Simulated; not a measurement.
# Work function of Pt(110) under Sr

PBE in the unnamed code; the work function is that of the covered face.

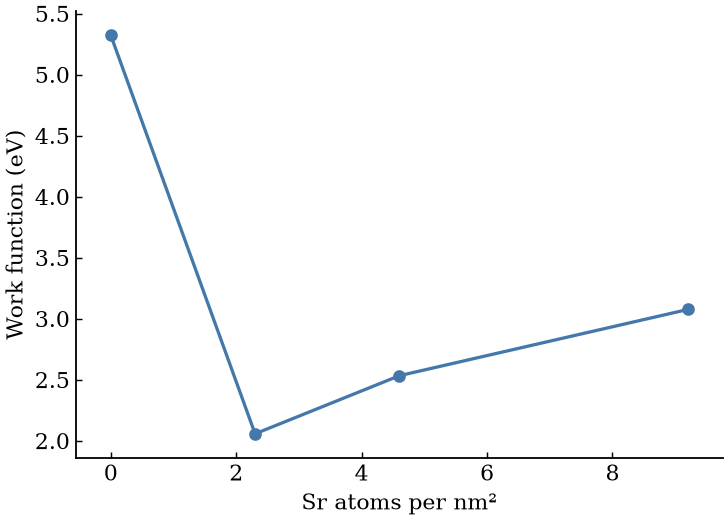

The clean face has 5.32 eV. With Sr the work function falls to 2.06 eV at 2.3 per nm², and then rises again to 3.08 eV. The change per atom is largest for the thinnest layers; as the atoms come closer their dipoles weaken each other. Whether layers this dense form on the real surface isn't tested.

Unless a measurement is named, the values are calculated.

Wall times in the study that this comes from, which may hold more runs than are used here (unnamed code, PBE, cutoff 420 eV), all on 4 threads of Arm Neoverse V2, shared host:

| run | formula | atoms | k-mesh | wall time |
| --- | --- | --- | --- | --- |
| relaxation of atoms | Pt | 5 | 8×11×1 | 35 s |
| relaxation of atoms and DOS | SrPt20 | 21 | 4×6×1 | 14 min |
| relaxation of atoms and DOS | SrPt10 | 22 | 4×6×1 | 13 min |
| relaxation of atoms | SrPt5 | 6 | 8×11×1 | 77 s |
